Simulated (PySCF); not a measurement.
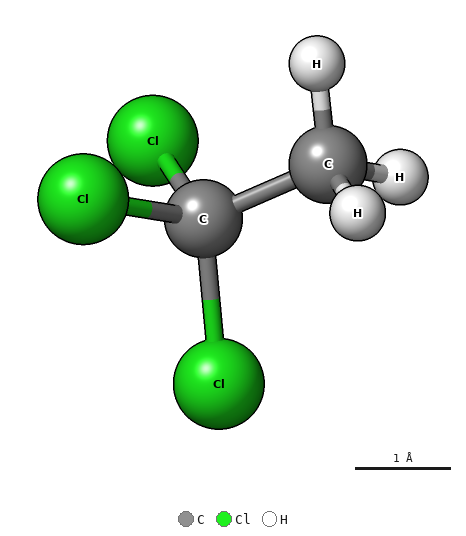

Fig. 1: The input geometry (ball-and-stick view, seen at a tilt). Bond lengths as drawn: C–C 1.51 Å, C–Cl 1.78 Å and C–H 1.09 Å.

Run report: C2H3Cl3, geometry relaxation

The run: geometry relaxation of C2H3Cl3. Method and program: PBE0/pcSseg-1 tight geometry optimisation and Hessian, gas phase (PySCF 2.14.0).

## What the program printed
```
step   0  E = -39674.0663955 eV  max force = 0.23105
step   1  E = -39674.0731013 eV  max force = 0.04507
step   2  E = -39674.0734050 eV  max force = 0.01221
step   3  E = -39674.0734079 eV  max force = 0.00183
step   4  E = -39674.0734080 eV  max force = 0.00019
step   5  E = -39674.0734080 eV  max force = 0.00019
harmonic wavenumbers (cm-1): 247.4 247.5 312.7 352.8 353.2 355.3 541.0 724.9 725.5 1100.4 1101.4 1104.9 1402.7 1466.3 1466.7 3071.3 3172.8 3173.0
```

## Trajectory as extended XYZ (Å, eV, eV/Å), 6 frames, from step=0 to step=5
```
8
Properties=species:S:1:pos:R:3:forces:R:3 step=0 energy=-39674.06640
C    -0.8450   -0.0210   -0.0798    0.1991   0.0055   0.0154
C     0.6587    0.0248    0.0395    0.0009  -0.0001   0.0020
Cl    1.2527    1.6939   -0.1388   -0.0336   0.2311  -0.0346
Cl    1.1809   -0.5867    1.6282   -0.0416  -0.0898   0.2147
Cl    1.4194   -0.9762   -1.2214   -0.0087  -0.1440  -0.1874
H    -1.1900   -1.0466    0.0318   -0.0349  -0.2078   0.0247
H    -1.1472    0.3551   -1.0547   -0.0262   0.0776  -0.1950
H    -1.2933    0.5944    0.6970   -0.0551   0.1276   0.1601
8
Properties=species:S:1:pos:R:3:forces:R:3 step=1 energy=-39674.07310
C    -0.8377   -0.0209   -0.0792   -0.0290  -0.0012  -0.0019
C     0.6643    0.0248    0.0401   -0.0451  -0.0011  -0.0044
Cl    1.2396    1.7084   -0.1414    0.0198  -0.0385   0.0071
Cl    1.1681   -0.5933    1.6410    0.0209   0.0158  -0.0355
Cl    1.4084   -0.9853   -1.2344    0.0155   0.0250   0.0332
H    -1.1822   -1.0530    0.0340    0.0058   0.0045  -0.0004
H    -1.1385    0.3573   -1.0607    0.0057  -0.0015   0.0052
H    -1.2857    0.5997    0.7024    0.0063  -0.0030  -0.0032
8
Properties=species:S:1:pos:R:3:forces:R:3 step=2 energy=-39674.07341
C    -0.8400   -0.0210   -0.0794   -0.0064  -0.0002  -0.0006
C     0.6619    0.0248    0.0399    0.0122   0.0004   0.0011
Cl    1.2427    1.7058   -0.1412   -0.0031  -0.0030   0.0003
Cl    1.1710   -0.5919    1.6389   -0.0026   0.0010  -0.0030
Cl    1.4111   -0.9839   -1.2319   -0.0031   0.0019   0.0019
H    -1.1835   -1.0533    0.0333    0.0010   0.0026  -0.0002
H    -1.1399    0.3578   -1.0607    0.0008  -0.0011   0.0026
H    -1.2871    0.5993    0.7028    0.0011  -0.0017  -0.0021
8
Properties=species:S:1:pos:R:3:forces:R:3 step=3 energy=-39674.07341
C    -0.8399   -0.0210   -0.0794    0.0013   0.0000   0.0001
C     0.6622    0.0248    0.0399   -0.0018   0.0000  -0.0002
Cl    1.2424    1.7058   -0.1410    0.0002   0.0009   0.0000
Cl    1.1708   -0.5921    1.6387    0.0004  -0.0002   0.0007
Cl    1.4109   -0.9837   -1.2320    0.0005  -0.0003  -0.0006
H    -1.1834   -1.0532    0.0337   -0.0001  -0.0005  -0.0001
H    -1.1398    0.3574   -1.0608   -0.0002   0.0002  -0.0003
H    -1.2870    0.5996    0.7025   -0.0003   0.0000   0.0004
8
Properties=species:S:1:pos:R:3:forces:R:3 step=4 energy=-39674.07341
C    -0.8399   -0.0210   -0.0794    0.0001  -0.0001   0.0000
C     0.6622    0.0248    0.0399   -0.0002   0.0000   0.0000
Cl    1.2425    1.7058   -0.1411   -0.0001   0.0001   0.0001
Cl    1.1708   -0.5919    1.6388    0.0001   0.0000   0.0000
Cl    1.4109   -0.9838   -1.2319    0.0001   0.0002  -0.0001
H    -1.1834   -1.0532    0.0335    0.0001  -0.0001   0.0000
H    -1.1398    0.3577   -1.0607    0.0000  -0.0001   0.0000
H    -1.2870    0.5993    0.7027   -0.0001  -0.0001   0.0000
8
Properties=species:S:1:pos:R:3:forces:R:3 step=5 energy=-39674.07341
C    -0.8399   -0.0210   -0.0794    0.0001  -0.0001   0.0000
C     0.6622    0.0248    0.0399   -0.0002   0.0000   0.0000
Cl    1.2425    1.7058   -0.1411   -0.0001   0.0001   0.0001
Cl    1.1708   -0.5919    1.6388    0.0001   0.0000   0.0000
Cl    1.4109   -0.9838   -1.2319    0.0001   0.0002  -0.0001
H    -1.1834   -1.0532    0.0335    0.0001  -0.0001   0.0000
H    -1.1398    0.3577   -1.0607    0.0000  -0.0001   0.0000
H    -1.2870    0.5993    0.7027   -0.0001  -0.0001   0.0000
```

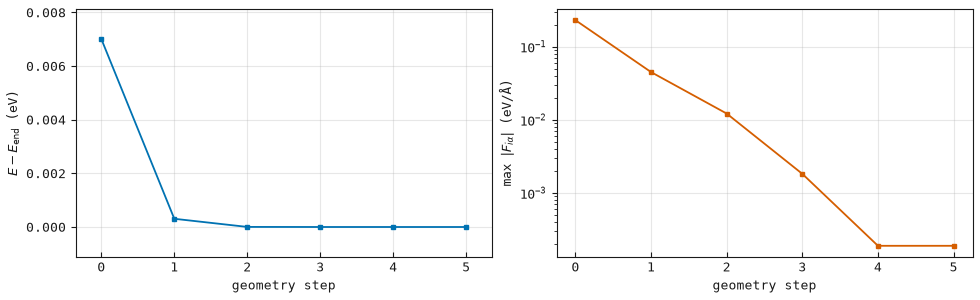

Fig. 2: Progress of the relaxation, step by step (steps are counted from 0).

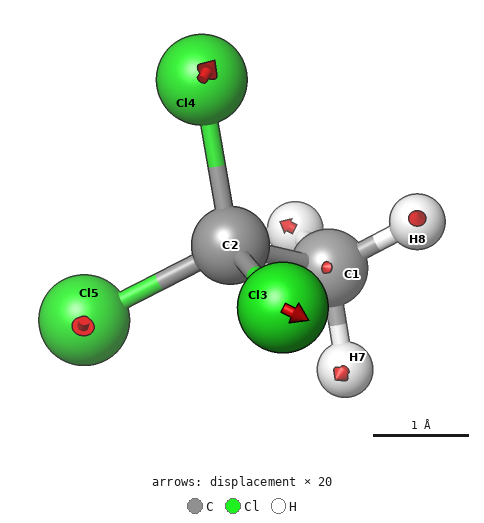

Fig. 3: The starting structure with the displacements as red arrows, magnified 20 times (ball-and-stick view, seen at a tilt). The two geometries are laid on each other by the best rigid fit. Over 5 geometry steps the energy falls by 0.007 eV. The largest force component goes from 0.23 to 0.00019 eV/Å. The largest moves after the best rigid fit, 0.016 Å, are those of Cl3, Cl4 and Cl5. By element the largest moves are Cl 0.016 Å, H 0.010 Å, C 0.005 Å. Among the contacts that change: C2–Cl3 1.781 → 1.788 Å, C1–H6 1.088 → 1.094 Å. (Atoms are counted from 1 in the order of the input.)

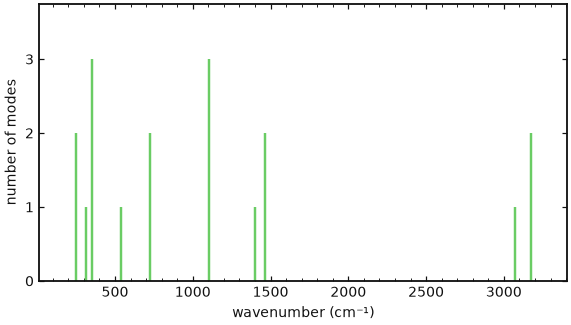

Fig. 4: Harmonic vibrational wavenumbers from the force constants; neighbouring modes closer than 13 cm⁻¹ are counted in one stick. 18 modes from 247 to 3173 cm⁻¹, none imaginary.

The run was set up as follows.

## Input
```
{"job": {"xc": "PBE0", "basis": "pcSseg-1", "grid": 2, "temperatures": [350, 1000], "conv": 1e-11, "hess_step": 0.002, "kind": "geom"}, "charge": 0, "multiplicity": 1}
C     -0.844992    -0.021045    -0.079801
C      0.658729     0.024805     0.039484
Cl     1.252679     1.693858    -0.138840
Cl     1.180947    -0.586746     1.628163
Cl     1.419430    -0.976156    -1.221353
H     -1.190039    -1.046551     0.031792
H     -1.147187     0.355081    -1.054703
H     -1.293338     0.594402     0.696998
```

The first line tells a small driver script what to run in PySCF; the rest is the geometry in Å.

Launched with:
```bash
OMP_NUM_THREADS=1 python <driver script> task.json out
```

## Key numbers

| quantity | value |
| --- | --- |
| outcome | converged |
| wavenumbers, lowest and highest | 247 and 3173 cm⁻¹ |
| hardware | 1 CPU thread, shared host |
| wall time | 6.8 min |
| peak memory | 0.64 GiB |

Hardware used: one thread of Intel Xeon at 2.8 GHz. The machine was shared with other jobs.
